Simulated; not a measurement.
**F on Mo(100): change of the work function**

How does F on the top site change the work function of Mo(100) as the layer fills?

Calculated with an electronic-structure code; plane-wave DFT, PBE, built-in PAW, in the first sound run; inputs show where later runs differ.

## 1. The structure

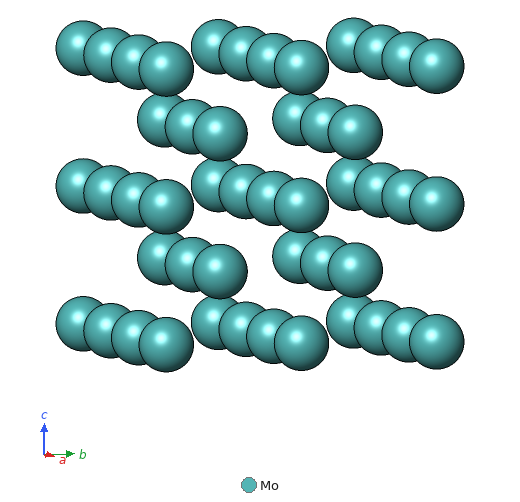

The starting structure, seen from the side, with the c axis up (molybdenum teal). 3×2×1 cells are drawn. Some periodic images of atoms are drawn too.

The cell holds 5 atoms: 5 Mo. Cell: a = 3.150 Å, b = 3.150 Å, c = 24.300 Å, α = 90.0°, β = 90.0°, γ = 90.0°. Vacuum lies along c.

## 2. The clean slab

The bare slab comes first, as the zero from which every change is counted. The two lowest layers are held at bulk places and the upper ones relax. The dipole correction removes the false field that a one-sided slab makes across the periodic vacuum, so each face gets a flat vacuum level of its own.

Contents of input.yaml:

```yaml
crystal:
  lattice:
    - [3.15, 0.0, 0.0]
    - [0.0, 3.15, 0.0]
    - [0.0, 0.0, 24.3]
  atoms:
    - { symbol: Mo, position: [0.0, 0.0, 0.3703703704] }
    - { symbol: Mo, position: [0.5, 0.5, 0.4351851852] }
    - { symbol: Mo, position: [0.0, 0.0, 0.5] }
    - { symbol: Mo, position: [0.5, 0.5, 0.5648148148] }
    - { symbol: Mo, position: [0.0, 0.0, 0.6296296296] }
kpoints:
  mp_grid: { grid: [10, 10, 1] }
hamiltonian:
  xc: pbe
scf:
  occupations: { method: fermi_dirac, width: 0.1 }
  convergence: { dr2_threshold: 1.0e-08 }
efield:
  axis: 3
  dipole_correction: true
  ramp_position: 0.97
  ramp_width: 0.06
relax:
  f_tol: 0.02
  max_steps: 60
  constraints: [{ sites: [0, 1] }]
output:
  write_potential: true
  write_density: true
  volumetric_format: npy
```

On the command line:

```bash
$ dft run input.yaml --threads 4 --pin off --max-ram 12288MiB --backend cpu --events-out ev --progress --plain --runs-dir out
```

Numbers of over 12 decimals in the logs are rounded to 6 here.

The program printed:

```text
Engine: dft, aarch64-unknown-linux-gnu
Pseudopotentials: kind: paw
Pseudopotential: Mo, paw, valence charge 14, recommended cutoff 420 eV (normal), Mo.paw
Functional definition: PBE
  parameter kappa = 0.804
  parameter beta = 0.066725
  exchange = pbe_x(kappa = kappa, mu = beta*pi^2/3)
  correlation = pbe_c(beta = beta)
Crystal: 5 atoms, lattice volume = 241.117 Å³
Basis set: ecut = 420 eV, 4761 PW (Γ), exchange–correlation on 48×48×360 points (8 copies of the dense FFT grid, shifted against one another)
Bands: 42, of which v1, the nominal top of the filled ones, is band 35 counted from 1 (34 counted from 0)
Symmetry: 8 space group operations
k-points: 21 of 100
Non-local potential: Mo, projectors of the file, l = 0: 3, l = 1: 2, l = 2: 2, l = 3: 1
PAW form: soft (Blöchl's): semilocal exchange-correlation on the pseudo side does not see the compensation charge
PAW one-centre angular grid: Mo, 590 points (default); XC on 64 Gauss nodes
Initial density: superposition of atomic densities (neutral atoms: chi_scale 0, normalization atom), corrected by the library's trained network
Initial wavefunctions: pseudopotential atomic-orbital guess
Functional: x = pbe(κ = 0.804, μ = 0.219515), c = pbe(β = 0.066725)
SCF iter   1: F=—  HF=-24775.896444 eV  |F-HF|=—  |Δ(HF+E_count)|=         —  Δρ=7.96e-3  dr2=5.79e-1  ethr=1.77e-3  p=0.000 e·Å  D=1.23e-14 V/Å  ΔV_dip=-0.00 eV  dr2_dipole=1.33e-8  V_vac-E_F(+/−)=4.02/4.02 eV  ⟨swp⟩=8.5  Hψ=4171  notcnv=0
efield: sawtooth ramp at fractional position 0.9700 (set: `efield.ramp_position`, or a place that a band, a saddle search or an elastic batch's reference lends), width 0.0600; the density the first Hamiltonian is built on has a dipole p = 0.000 e·Å; the dipole correction subtracts the counter field D = 1.23e-14 V/Å, which shifts the + side's vacuum level by -0.00 eV against the − side's; the planar-averaged density in the ramp window peaks in size at 8.8e-6 e/Å³
preconditioner: auto → LDOS  [metal: Δε(μ)=0.010 eV  Ē_g=3.489 eV  σ=0.100 eV  W_gap=0.03  n_scr=44 (ndim 8)  ℏωp=13.1 eV  f_vac=0.585  D(μ)=7.62/eV (n_scr^D=62)  β→1.0]
SCF iter   2: F=—  HF=-24775.865446 eV  |F-HF|=—  |Δ(HF+E_count)|=   3.10e-2  Δρ=3.98e-3  dr2=7.06e-2  ethr=8.27e-4  p=-0.000 e·Å  D=-1.97e-6 V/Å  ΔV_dip=0.00 eV  dr2_dipole=3.27e-8  V_vac-E_F(+/−)=3.96/3.96 eV  ⟨swp⟩=2.1  Hψ=1189  notcnv=0
SCF iter   3: F=—  HF=-24775.861371 eV  |F-HF|=—  |Δ(HF+E_count)|=   4.08e-3  Δρ=1.53e-3  dr2=1.08e-2  ethr=1.01e-4  p=-0.000 e·Å  D=-1.78e-6 V/Å  ΔV_dip=0.00 eV  dr2_dipole=7.63e-10  V_vac-E_F(+/−)=3.96/3.96 eV  ⟨swp⟩=2.0  Hψ=1276  notcnv=0
SCF iter   4: F=—  HF=-24775.860742 eV  |F-HF|=—  |Δ(HF+E_count)|=   6.29e-4  Δρ=3.16e-4  dr2=7.11e-4  ethr=1.54e-5  p=-0.000 e·Å  D=-9.45e-7 V/Å  ΔV_dip=0.00 eV  dr2_dipole=2.12e-12  V_vac-E_F(+/−)=3.97/3.97 eV  ⟨swp⟩=2.2  Hψ=1152  notcnv=0
SCF iter   5: F=—  HF=-24775.860755 eV  |F-HF|=—  |Δ(HF+E_count)|=   1.39e-5  Δρ=9.32e-5  dr2=3.12e-5  ethr=1.02e-6  p=-0.000 e·Å  D=-5.14e-7 V/Å  ΔV_dip=0.00 eV  dr2_dipole=4.66e-13  V_vac-E_F(+/−)=3.97/3.97 eV  ⟨swp⟩=2.2  Hψ=1159  notcnv=0
SCF iter   6: F=—  HF=-24775.860792 eV  |F-HF|=—  |Δ(HF+E_count)|=   3.63e-5  Δρ=3.51e-5  dr2=4.28e-6  ethr=4.45e-8  p=-0.000 e·Å  D=-1.99e-7 V/Å  ΔV_dip=0.00 eV  dr2_dipole=3.36e-14  V_vac-E_F(+/−)=3.97/3.97 eV  ⟨swp⟩=2.5  Hψ=1330  notcnv=0
SCF iter   7: F=—  HF=-24775.861109 eV  |F-HF|=—  |Δ(HF+E_count)|=   3.18e-4  Δρ=1.21e-5  dr2=1.27e-6  ethr=6.11e-9  p=-0.000 e·Å  D=-8.84e-8 V/Å  ΔV_dip=0.00 eV  dr2_dipole=1.07e-11  V_vac-E_F(+/−)=3.97/3.97 eV  ⟨swp⟩=2.4  Hψ=1474  notcnv=0
SCF iter   8: F=—  HF=-24775.861110 eV  |F-HF|=—  |Δ(HF+E_count)|=   5.38e-7  Δρ=3.87e-6  dr2=7.60e-8  ethr=1.81e-9  p=-0.000 e·Å  D=-4.54e-8 V/Å  ΔV_dip=0.00 eV  dr2_dipole=6.26e-13  V_vac-E_F(+/−)=3.97/3.97 eV  ⟨swp⟩=2.4  Hψ=1373  notcnv=0
SCF iter   9: F=—  HF=-24775.861110 eV  |F-HF|=—  |Δ(HF+E_count)|=   1.22e-7  Δρ=1.46e-6  dr2=1.25e-8  ethr=1.43e-11  p=-0.000 e·Å  D=-3.38e-8 V/Å  ΔV_dip=0.00 eV  dr2_dipole=1.81e-12  V_vac-E_F(+/−)=3.97/3.97 eV  ⟨swp⟩=11.0  Hψ=6632  notcnv=0
SCF iter  10: F=-24775.861110 eV  HF=-24775.861110 eV  |F-HF|=1.45e-9  |Δ(HF+E_count)|=   8.41e-9  Δρ=6.26e-7  dr2=2.95e-9  ethr=1.43e-11  p=-0.000 e·Å  D=-6.17e-9 V/Å  ΔV_dip=0.00 eV  dr2_dipole=1.40e-13  V_vac-E_F(+/−)=3.97/3.97 eV  ⟨swp⟩=9.7  Hψ=5885  notcnv=0
SCF 1 converged in 10 iterations: F = -24775.861110 eV  dr2 = 2.95e-9
  greatest PAW one-centre occupation: 0.998 electrons in one spin orbital (limit 2), on the Mo atom at site 0 (counted from 0), in its partial waves of l = 0
relax step   1: F+E_penalty+E_count = -24775.86111004 eV  Δ(F+E_penalty+E_count) = +0.000e0 eV  max|allowed force component| = 1.258e0 eV/Å  Δτ_max = 0.0000 Å  (10 SCF iters, accepted)
Initial density: handed on by an earlier stage of this run
Initial wavefunctions: those handed on with the density
iter 1 solved again at ethr=2.37e-3 eV; its pass at ethr=3.10e-3 eV (dr2=1.66e0 eV) is discarded
SCF iter   1: F=—  HF=-24775.979127 eV  |F-HF|=—  |Δ(HF+E_count)|=         —  Δρ=1.17e-2  dr2=2.03e0  ethr=2.37e-3  p=-0.000 e·Å  D=-4.16e-7 V/Å  ΔV_dip=0.00 eV  dr2_dipole=5.84e-1  V_vac-E_F(+/−)=4.00/4.00 eV  ⟨swp⟩=1.1  Hψ=3340  notcnv=0
efield: sawtooth ramp at fractional position 0.9700 (set: `efield.ramp_position`, or a place that a band, a saddle search or an elastic batch's reference lends), width 0.0600; the density the first Hamiltonian is built on has a dipole p = -0.000 e·Å; the dipole correction subtracts the counter field D = -4.16e-7 V/Å, which shifts the + side's vacuum level by +0.00 eV against the − side's; the planar-averaged density in the ramp window peaks in size at 1.8e-6 e/Å³
preconditioner: auto → LDOS  [metal: Δε(μ)=0.005 eV  Ē_g=3.639 eV  σ=0.100 eV  W_gap=0.01  n_scr=44 (ndim 8)  ℏωp=13.1 eV  f_vac=0.593  D(μ)=6.70/eV (n_scr^D=44)  β→1.0]
SCF iter   2: F=—  HF=-24775.937712 eV  |F-HF|=—  |Δ(HF+E_count)|=   4.14e-2  Δρ=5.66e-3  dr2=1.87e-1  ethr=2.37e-3  p=0.000 e·Å  D=1.73e-4 V/Å  ΔV_dip=-0.00 eV  dr2_dipole=6.37e-3  V_vac-E_F(+/−)=3.96/3.96 eV  ⟨swp⟩=2.5  Hψ=1354  notcnv=0
SCF iter   3: F=—  HF=-24775.931869 eV  |F-HF|=—  |Δ(HF+E_count)|=   5.84e-3  Δρ=4.14e-3  dr2=1.12e-1  ethr=2.67e-4  p=-0.000 e·Å  D=-6.70e-6 V/Å  ΔV_dip=0.00 eV  dr2_dipole=1.00e-3  V_vac-E_F(+/−)=3.97/3.97 eV  ⟨swp⟩=2.5  Hψ=1601  notcnv=0
SCF iter   4: F=—  HF=-24775.923095 eV  |F-HF|=—  |Δ(HF+E_count)|=   8.77e-3  Δρ=1.44e-3  dr2=1.58e-2  ethr=1.60e-4  p=0.000 e·Å  D=3.04e-4 V/Å  ΔV_dip=-0.01 eV  dr2_dipole=3.72e-4  V_vac-E_F(+/−)=3.96/3.97 eV  ⟨swp⟩=2.1  Hψ=1126  notcnv=0
[...]
SCF iter   7: F=—  HF=-24775.989979 eV  |F-HF|=—  |Δ(HF+E_count)|=   3.18e-4  Δρ=1.23e-5  dr2=1.13e-6  ethr=5.41e-9  p=0.005 e·Å  D=3.99e-3 V/Å  ΔV_dip=-0.10 eV  dr2_dipole=1.51e-7  V_vac-E_F(+/−)=3.89/3.99 eV  ⟨swp⟩=2.3  Hψ=1363  notcnv=0
SCF iter   8: F=—  HF=-24775.989979 eV  |F-HF|=—  |Δ(HF+E_count)|=   1.04e-7  Δρ=4.39e-6  dr2=1.67e-7  ethr=1.61e-9  p=0.005 e·Å  D=3.88e-3 V/Å  ΔV_dip=-0.09 eV  dr2_dipole=3.28e-9  V_vac-E_F(+/−)=3.90/3.99 eV  ⟨swp⟩=2.3  Hψ=1290  notcnv=0
SCF iter   9: F=—  HF=-24775.989979 eV  |F-HF|=—  |Δ(HF+E_count)|=   2.13e-8  Δρ=2.00e-6  dr2=3.00e-8  ethr=2.39e-10  p=0.005 e·Å  D=3.85e-3 V/Å  ΔV_dip=-0.09 eV  dr2_dipole=7.96e-10  V_vac-E_F(+/−)=3.90/3.99 eV  ⟨swp⟩=2.5  Hψ=1323  notcnv=0
SCF iter  10: F=-24775.989979 eV  HF=-24775.989979 eV  |F-HF|=1.08e-9  |Δ(HF+E_count)|=   1.72e-8  Δρ=6.73e-7  dr2=2.60e-9  ethr=1.43e-11  p=0.005 e·Å  D=3.84e-3 V/Å  ΔV_dip=-0.09 eV  dr2_dipole=6.32e-10  V_vac-E_F(+/−)=3.90/3.99 eV  ⟨swp⟩=10.0  Hψ=6312  notcnv=0
SCF 3 converged in 10 iterations: F = -24775.989979 eV  dr2 = 2.60e-9
relax step   3: F+E_penalty+E_count = -24775.98997880 eV  Δ(F+E_penalty+E_count) = -6.816e-2 eV  max|allowed force component| = 1.330e-1 eV/Å  Δτ_max = 0.0753 Å  (10 SCF iters, accepted)
[...]
relax step   4: F+E_penalty+E_count = -24775.99113233 eV  Δ(F+E_penalty+E_count) = -1.154e-3 eV  max|allowed force component| = 7.397e-2 eV/Å  Δτ_max = 0.0448 Å  (10 SCF iters, accepted)
SCF iter   1: F=—  HF=-24775.993318 eV  |F-HF|=—  |Δ(HF+E_count)|=         —  Δρ=1.89e-3  dr2=5.69e-2  ethr=8.38e-4  p=0.005 e·Å  D=3.92e-3 V/Å  ΔV_dip=-0.10 eV  dr2_dipole=1.53e-2  V_vac-E_F(+/−)=3.89/3.99 eV  ⟨swp⟩=2.0  Hψ=1318  notcnv=0
efield: sawtooth ramp at fractional position 0.9700 (set: `efield.ramp_position`, or a place that a band, a saddle search or an elastic batch's reference lends), width 0.0600; the density the first Hamiltonian is built on has a dipole p = 0.005 e·Å; the dipole correction subtracts the counter field D = 3.92e-3 V/Å, which shifts the + side's vacuum level by -0.10 eV against the − side's; the planar-averaged density in the ramp window peaks in size at 6.0e-7 e/Å³
preconditioner: auto → LDOS  [metal: Δε(μ)=0.021 eV  Ē_g=3.591 eV  σ=0.100 eV  W_gap=0.05  n_scr=44 (ndim 8)  ℏωp=13.1 eV  f_vac=0.591  D(μ)=7.33/eV (n_scr^D=54)  β→1.0]
SCF iter   2: F=—  HF=-24775.992260 eV  |F-HF|=—  |Δ(HF+E_count)|=   1.06e-3  Δρ=7.92e-4  dr2=5.94e-3  ethr=8.12e-5  p=0.006 e·Å  D=4.33e-3 V/Å  ΔV_dip=-0.11 eV  dr2_dipole=8.14e-4  V_vac-E_F(+/−)=3.88/3.99 eV  ⟨swp⟩=1.1  Hψ=1052  notcnv=0
SCF iter   3: F=—  HF=-24775.992177 eV  |F-HF|=—  |Δ(HF+E_count)|=   8.25e-5  Δρ=7.74e-4  dr2=3.70e-3  ethr=8.48e-6  p=0.006 e·Å  D=4.15e-3 V/Å  ΔV_dip=-0.10 eV  dr2_dipole=5.37e-5  V_vac-E_F(+/−)=3.89/3.99 eV  ⟨swp⟩=2.6  Hψ=1457  notcnv=0
SCF iter   4: F=—  HF=-24775.991882 eV  |F-HF|=—  |Δ(HF+E_count)|=   2.95e-4  Δρ=1.19e-4  dr2=7.40e-5  ethr=5.28e-6  p=0.006 e·Å  D=4.14e-3 V/Å  ΔV_dip=-0.10 eV  dr2_dipole=2.26e-8  V_vac-E_F(+/−)=3.89/3.99 eV  ⟨swp⟩=2.2  Hψ=1129  notcnv=0
SCF iter   5: F=—  HF=-24775.991881 eV  |F-HF|=—  |Δ(HF+E_count)|=   9.30e-7  Δρ=2.70e-5  dr2=3.87e-6  ethr=1.06e-7  p=0.005 e·Å  D=4.06e-3 V/Å  ΔV_dip=-0.10 eV  dr2_dipole=7.68e-10  V_vac-E_F(+/−)=3.89/3.99 eV  ⟨swp⟩=2.7  Hψ=1339  notcnv=0
SCF iter   6: F=—  HF=-24775.992197 eV  |F-HF|=—  |Δ(HF+E_count)|=   3.15e-4  Δρ=8.42e-6  dr2=3.97e-7  ethr=5.52e-9  p=0.005 e·Å  D=3.98e-3 V/Å  ΔV_dip=-0.10 eV  dr2_dipole=4.19e-8  V_vac-E_F(+/−)=3.89/3.99 eV  ⟨swp⟩=2.5  Hψ=1459  notcnv=0
SCF iter   7: F=—  HF=-24775.992197 eV  |F-HF|=—  |Δ(HF+E_count)|=   2.16e-7  Δρ=4.88e-6  dr2=1.79e-7  ethr=5.67e-10  p=0.005 e·Å  D=3.91e-3 V/Å  ΔV_dip=-0.10 eV  dr2_dipole=1.47e-8  V_vac-E_F(+/−)=3.89/3.99 eV  ⟨swp⟩=2.8  Hψ=1652  notcnv=0
SCF iter   8: F=—  HF=-24775.992197 eV  |F-HF|=—  |Δ(HF+E_count)|=   1.90e-8  Δρ=1.42e-6  dr2=1.20e-8  ethr=2.55e-10  p=0.005 e·Å  D=3.88e-3 V/Å  ΔV_dip=-0.09 eV  dr2_dipole=1.13e-11  V_vac-E_F(+/−)=3.90/3.99 eV  ⟨swp⟩=2.4  Hψ=1339  notcnv=0
SCF iter   9: F=-24775.992197 eV  HF=-24775.992197 eV  |F-HF|=4.69e-10  |Δ(HF+E_count)|=   9.20e-9  Δρ=5.60e-7  dr2=2.80e-9  ethr=1.43e-11  p=0.005 e·Å  D=3.86e-3 V/Å  ΔV_dip=-0.09 eV  dr2_dipole=4.75e-12  V_vac-E_F(+/−)=3.90/3.99 eV  ⟨swp⟩=9.6  Hψ=6205  notcnv=0
SCF 5 converged in 9 iterations: F = -24775.992197 eV  dr2 = 2.80e-9
relax step   5: F+E_penalty+E_count = -24775.99219688 eV  Δ(F+E_penalty+E_count) = -1.065e-3 eV  max|allowed force component| = 2.880e-3 eV/Å  Δτ_max = 0.0189 Å  (9 SCF iters, accepted)
NSCF: frozen V_eff on 21 k-points
the band table was solved once a step of the walk had ended and its energy, with any forces and stress, was formed, with the checks that follow a solve (4076 applications of the Hamiltonian). They found nothing against the state; the energy, forces and stress were not computed again (output.eigenvalues in the input reference)
WARN: The output density's exchange-correlation potential varies sharply where the density is thin. Do not read a vacuum level from v_tot or v_xc, or from such a field of the output density. On a cell that repeats whose density bears no net charge and no dipole along the vacuum's axis use v_es (v_loc + v_h of the components); under efield.dipole_correction with no amplitude use v_es + v_field, which holds any externa [...]
SCF converged after 9 iterations
Free energy (F): -24775.992197 eV
Harris-Foulkes:  -24775.992197 eV  (|F-HF|=4.69e-10)
Internal energy: -24775.766168 eV  (E = F + TS)
E sigma→0 (E₀):  -24775.879182 eV
Entropy (-TS):   -0.226029 eV (-45.206 meV/atom)
Fermi energy:    4.231401 eV
Dipole field:    D = 0.003862 V/Å  (p = 0.005145 e·Å, saw-weighted, corrected)
Work function:   Φ+ = 3.8960 eV   Φ− = 3.9899 eV
Levels:          The Fermi level and band energies are counted from a zero that moves with the ramp; work functions are not
--- Per-component energies (eV) ---
  E_band       = -1435.687095
  E_kinetic    = 2198.460837
  E_local      = -88403.848592  (includes V_loc(G=0)·N_el)
  E_nonlocal   = 718.411368
  E_hartree    = 42955.055691
  E_xc         = -912.031080
  E_vxc        = -1137.644111  (∫ρ·V_xc dr)
  E_paw        = -16007.338040  (= ΣΔE_a)
  E_vpaw       = -721.196468  (= ΣTr[D̂ρ^β])
  E_aug_tail   = 0.000214  (compensation charges beyond the density's cutoff)
  E_efield     = 0.000010  (sawtooth field / dipole correction)
  E_vefield    = 0.007419  (∫n·V_field dr)
  E_ewald      = 34675.523425
  E_smearing   = -0.226029  (= −TS)
  E_closure    = -0.000000  (closes the sum)
  Σ components = -24775.992197   (vs F -24775.992197, Δ=0.00e0)
--- Forces (eV/Å), atoms counted from 1 ---
  atom   1  Mo    -0.00000000     0.00000000     1.03581002
  atom   2  Mo    -0.00000000     0.00000000    -1.03138650
  atom   3  Mo     0.00000000     0.00000000    -0.00086024
  atom   4  Mo    -0.00000000     0.00000000    -0.00067823
  atom   5  Mo     0.00000000     0.00000000    -0.00288032
  max |Σ_I F_I| component: 4.73e-6 eV/Å
--- Band table (eV; the first three rows and the last of 21) ---
  k-point 0: bands = [... 31 lower, 3.4378, 3.4378, 3.9393, 4.0772, 4.1522, 4.1644, 4.1644, 4.2014, ... 3 higher]
  k-point 1: bands = [... 31 lower, 3.4407, 3.5693, 3.6894, 3.7174, 4.1919, 4.3343, 4.6194, 4.8258, ... 3 higher]
  k-point 2: bands = [... 31 lower, 3.1462, 3.4134, 3.4406, 3.5596, 4.5981, 4.7522, 4.8625, 4.9135, ... 3 higher]
  k-point 20: bands = [... 31 lower, 3.5901, 3.5901, 5.6610, 5.7593, 6.0472, 6.0472, 6.2075, 6.3636, ... 3 higher]
--- Relaxed structure (5 steps of the walk, 5 accepted, 0 SCFs on fresh bases) ---
  F+E_penalty+E_count = -24775.99219688 eV   max|allowed force component| = 2.880e-3 eV/Å
  atoms:
    - { symbol: Mo, position: [0.0, 0.0, 0.3703703704] }
    - { symbol: Mo, position: [0.5, 0.5, 0.4351851852] }
    - { symbol: Mo, position: [0, 0.0, 0.498811] }
    - { symbol: Mo, position: [0.5, 0.5, 0.566478] }
    - { symbol: Mo, position: [0, 0.0, 0.623523] }
```

Wall time 27 s (4 threads of Arm Neoverse V1, shared host); peak memory 0.62 GiB.

Relaxation path:

```csv
step,energy less that of the first step (eV),largest force component (eV/Å)
1,0.0000,1.2580
2,-0.0607,1.1238
3,-0.1289,0.1330
4,-0.1300,0.0740
5,-0.1311,0.0029
```

Forces are held to the 8 operations that the run works with; a distortion that breaks them can't arise in this run.

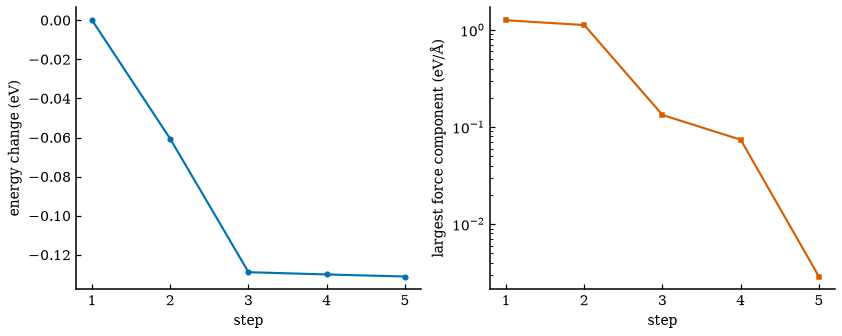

Energy and largest force along the relaxation.

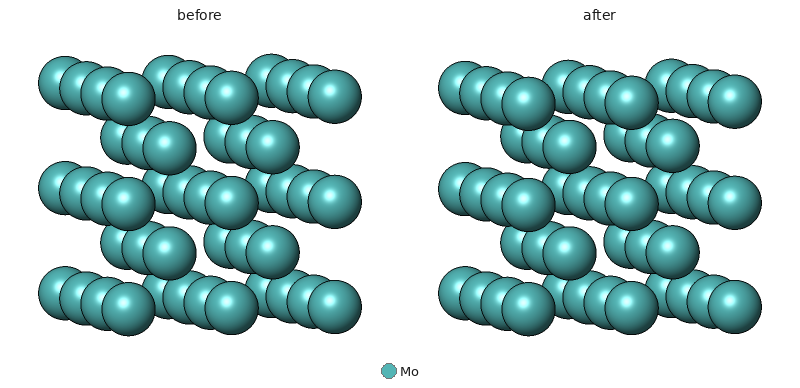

The structure before and after the relaxation, drawn at the same scale.

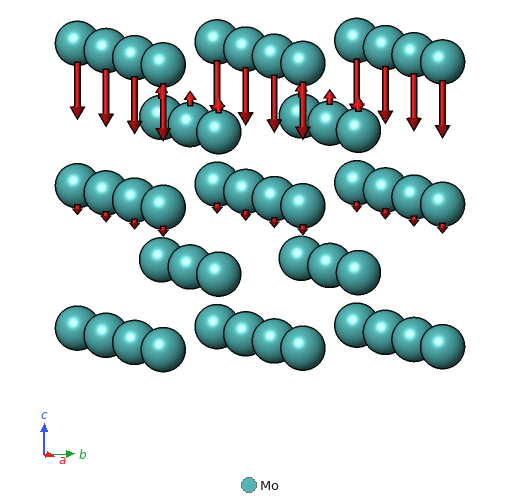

Displacements in the relaxation, exaggerated; the longest in the cell stands for 0.15 Å. 3×2×1 cells are drawn. Some periodic images of atoms are drawn too.

The atoms that moved most (Å):

```csv
atom,dx,dy,dz,length
Mo5,0.000,0.000,-0.148,0.148
Mo4,0.000,0.000,0.040,0.040
Mo3,0.000,0.000,-0.029,0.029
```

Final coordinates:

```xyz
5
Lattice="3.1500 0.0000 0.0000 0.0000 3.1500 0.0000 0.0000 0.0000 24.3000" Properties=species:S:1:pos:R:3
Mo    0.0000    0.0000    9.0000
Mo    1.5750    1.5750   10.5750
Mo    0.0000    0.0000   12.1211
Mo    1.5750    1.5750   13.7654
Mo    0.0000    0.0000   15.1516
```

This step gave:

* energy at zero smearing: -24775.8792 eV
* work function, upper face: 3.896 eV
* work function, lower face: 3.990 eV
* dipole along the normal: 0.005145 e·Å
* step between the vacuum levels: -0.09384 eV

Running mean over 1.575 Å of the planar mean; the ramp of the sawtooth is left out. Electron's electrostatic potential energy less the Fermi level against z:

```csv
z (Å),electron's electrostatic potential energy less the Fermi level (eV)
4,3.99
6,3.90
8,-2.54
10,-12.5
12,-12.9
14,-14.0
16,-4.27
18,3.78
20,3.89
```

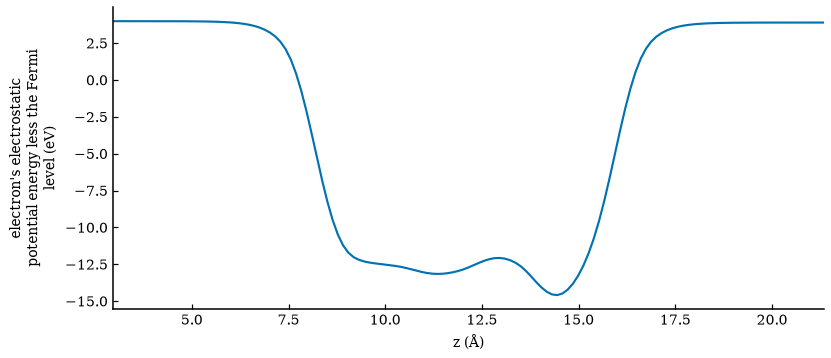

Electron's electrostatic potential energy less the Fermi level against z.

The relaxation took 5 steps and lowered the energy by 0.13 eV; the largest force on the free atoms ends at 0.0029 eV/Å.

The work function of the upper face is 3.90 eV.

[end of part 1 of 5]

[Logs are printed without paths, hosts, clocks, repeated set-up lines and the standing remarks that a program may print on its own settings, such as how far it seeks lower states.]

[Hosts, paths, dates, database ids (printed as entryN), source tags and the programs' standing remarks are cut or masked in the printed files.]

[Maps of the electrostatic potential energy from the program leave out the sawtooth potential of an applied field or a dipole correction, so their vacuum need not be flat; planar profiles and work functions include it.]
